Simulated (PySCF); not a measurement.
**CH3NaS (SMILES C[S][Na]): PBE0/def2-SVP**

What is the vertical ionisation energy of CH3NaS at PBE0/def2-SVP? The job is set up through a Python script.

Program for the calculation: PySCF 2.14.0.

### Step 1. The structure to begin with

CH3NaS has 6 atoms, charge 0, and is taken as a singlet. SMILES: `C[S][Na]`. Geometry: relaxed at PBE0-D4/def2-TZVP.

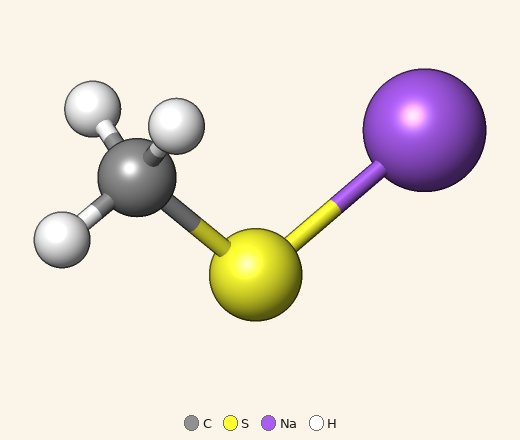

Viewed from a chosen angle; carbon grey, sulfur yellow, sodium purple, hydrogen white.

### Step 2. The energy at PBE0/def2-SVP

Contents of calc.py:

```python
from pyscf import gto, dft

mol = gto.M(
    atom='''
C     -0.413100     0.331700    -0.391900
S     -0.168900    -1.222400     0.527100
Na     2.035300    -1.083000     1.651500
H     -1.385700     0.292700    -0.886900
H      0.344900     0.476700    -1.165000
H     -0.412500     1.204300     0.265200
''',
    verbose=3,
    basis='def2-svp',
    spin=0,
    max_memory=1860,
)

mf = dft.RKS(mol)
mf.xc = 'pbe0'
mf.grids.level = 1
mf.conv_tol = 1e-10
mf.kernel()
if not mf.converged:
    mf = mf.newton().run(mf.mo_coeff, mf.mo_occ)

energy = mf.e_tot
print('Final energy', energy)
```

On the command line:

```sh
$ OMP_NUM_THREADS=1 python calc.py
```

The log of the run:

```text
converged SCF energy = -599.910008057319
Final energy -599.9100080573189
```

Run time: 1.9 s. Hardware: 1 thread of Arm Neoverse V1, shared host; peak memory 0.18 GiB.

### Step 3. The doublet cation at the same level

Contents of input.py:

```python
from pyscf import gto, dft

mol = gto.M(
    atom='''
C     -0.780646     0.626822    -0.740584
S     -0.319175    -2.310001     0.996075
Na     3.846160    -2.046573     3.120883
H     -2.618593     0.553123    -1.675998
H      0.651767     0.900832    -2.201531
H     -0.779512     2.275797     0.501155
''',
    verbose=3,
    charge=1,
    spin=1,
    unit='bohr',
    basis='def2-svp',
    max_memory=1860,
)

mf = dft.UKS(mol, xc='pbe0')
mf.grids.level = 1
mf.conv_tol = 1e-10
mf.kernel()
if not mf.converged:
    mf = mf.newton().run(mf.mo_coeff, mf.mo_occ)

e_final = mf.e_tot
print('E(%s) = %.9f' % ('PBE0', e_final))
```

On the command line:

```sh
$ OMP_NUM_THREADS=1 python input.py
```

The log of the run:

```text
WARN: HOMO -0.286383644388339 >= LUMO -0.28638364438834

converged SCF energy = -599.660967961431  <S^2> = 0.75353199  2S+1 = 2.0035289
E(PBE0) = -599.660967961
```

Run time: 3 s. Hardware: 1 thread of Arm Neoverse V1, shared host; peak memory 0.19 GiB.

### Step 4. What came out

At PBE0/def2-SVP:

| quantity | value |
| --- | --- |
| singlet CH3NaS: total energy | -599.91001 Eh |
| singlet CH3NaS: dipole moment | 7.54 D |
| singlet CH3NaS: HOMO energy | -4.53 eV |
| singlet CH3NaS: LUMO energy | -1.55 eV |
| singlet CH3NaS: HOMO–LUMO gap | 2.99 eV |
| doublet cation: total energy | -599.66097 Eh |
| doublet cation: HOMO energy (highest over α and β) | -12.14 eV |
| doublet cation: LUMO energy (lowest over α and β) | -9.08 eV |
| doublet cation: ⟨S²⟩ | 0.754 |
| vertical ionisation energy (to the doublet cation) | 6.777 eV |

Removing an electron at fixed nuclei costs 6.78 eV (654 kJ/mol). −ε(HOMO) before ionisation, 4.53 eV, is 2.24 eV below this ionisation energy. Mulliken charges (doublet cation) run from -0.21 on C1 to +0.85 on Na3; they depend strongly on the basis.
